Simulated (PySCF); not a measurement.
## Run report: C₂H₄GaN, single-point calculation

- system: C₂H₄GaN, SMILES N=C=[CH][GaH2]
- method: SCS-MP2/def2-SVP, RHF (PySCF 2.14.0)

The geometry comes from this level: PBE0-D4/def2-TZVP.

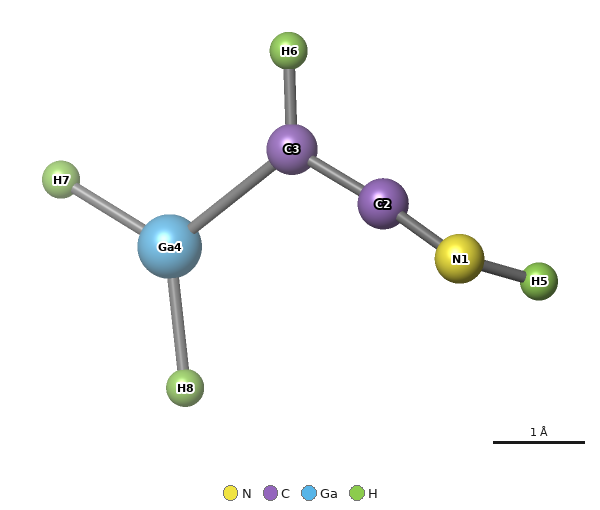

*The structure as given in the input (ball-and-stick view, seen at a tilt; atoms are numbered from 1 in the order of the input). Sticks mark near contacts.*

The input (job.py)
```python
from pyscf import gto, mp

system = gto.M(
    atom=[
    ('N', (0.336900, 2.061700, -0.854600)),
    ('C', (0.365600, 1.114900, -0.096000)),
    ('C', (0.472300, 0.025700, 0.622800)),
    ('Ga', (-0.381300, -1.593600, 0.007200)),
    ('H', (-0.411400, 2.740600, -0.770200)),
    ('H', (1.040500, 0.073900, 1.545200)),
    ('H', (-0.231900, -2.886400, 0.876300)),
    ('H', (-1.190600, -1.536800, -1.330700)),
],
    basis='def2-svp',
    verbose=3,
    max_memory=1860,
    charge=0,
)

calc0 = system.RHF()
calc0.conv_tol = 1e-10
calc0.kernel()
if not calc0.converged:
    calc0 = calc0.newton().run(calc0.mo_coeff, calc0.mo_occ)

pt = mp.MP2(calc0, frozen=12).run()
etot = calc0.e_tot + 1.2 * pt.e_corr_os + pt.e_corr_ss / 3
print('Final energy', etot)
```

Launched with:
```bash
OMP_NUM_THREADS=1 python job.py
```

The program's output
```
converged SCF energy = -2055.35652811334
E(RMP2) = -2055.98875611203  E_corr = -0.632227998689276
E(SCS-RMP2) = -2055.96543845725  E_corr = -0.608910343909743
Final energy -2055.965438457247
```

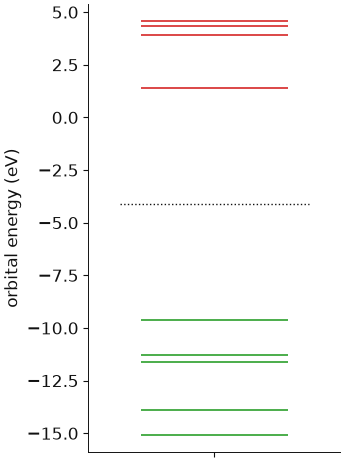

*Orbital energies near the frontier (SCF reference); the dotted line parts filled from empty levels, and levels within 0.02 eV of each other stand side by side.*

Highest filled −9.61 eV, lowest empty 1.38 eV, 10.99 eV apart.

Results in brief

| quantity | value |
| --- | --- |
| outcome | converged |
| total energy | −2055.965438 hartree |
| SCF energy | −2055.356528 hartree |
| correlation energy | −0.608910 hartree |
| basis functions | 94 |
| HOMO of the SCF reference | −9.61 eV |
| LUMO of the SCF reference | 1.38 eV |
| hardware | 1 thread of Arm Neoverse V1, 112 GiB of memory available, shared host |
| wall time | 2.9 s |
| peak memory | 0.23 GiB |
